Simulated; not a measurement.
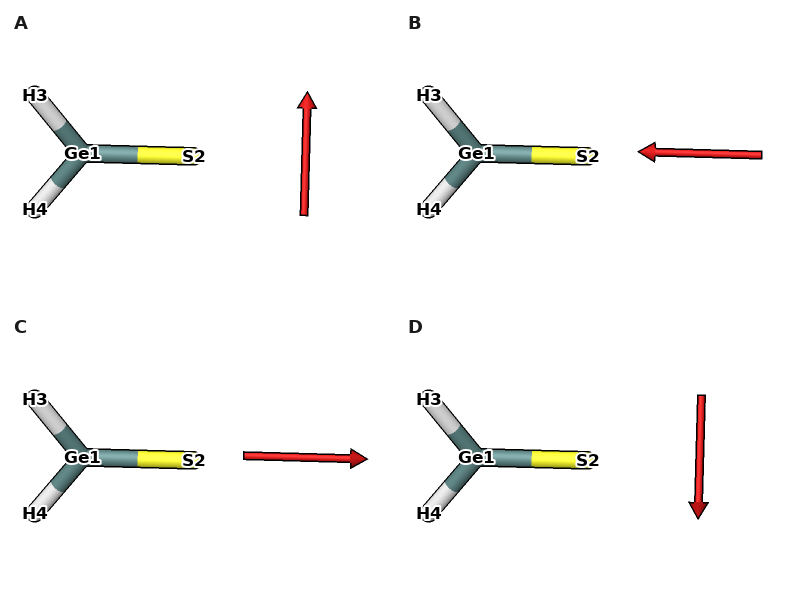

The same molecule four times, each with an arrow. The geometry was computed by an optimisation with PBE0-D4/def2-TZVP. Method: RKS PBE0-D4/def2-TZVP.

Which arrow points along the dipole moment, from the negative to the positive end?

Answer. B. The dipole moment is 3.00 D; it points from the side of S2 to the side of H3, H4 (the outermost atoms at the two ends).

Run time: the PBE0-D4/def2-TZVP relaxation behind this (4 atoms in its input) took 4.1 s (wall time) on 4 threads of Arm Neoverse N1. The host was shared with other jobs. The program was a development build.
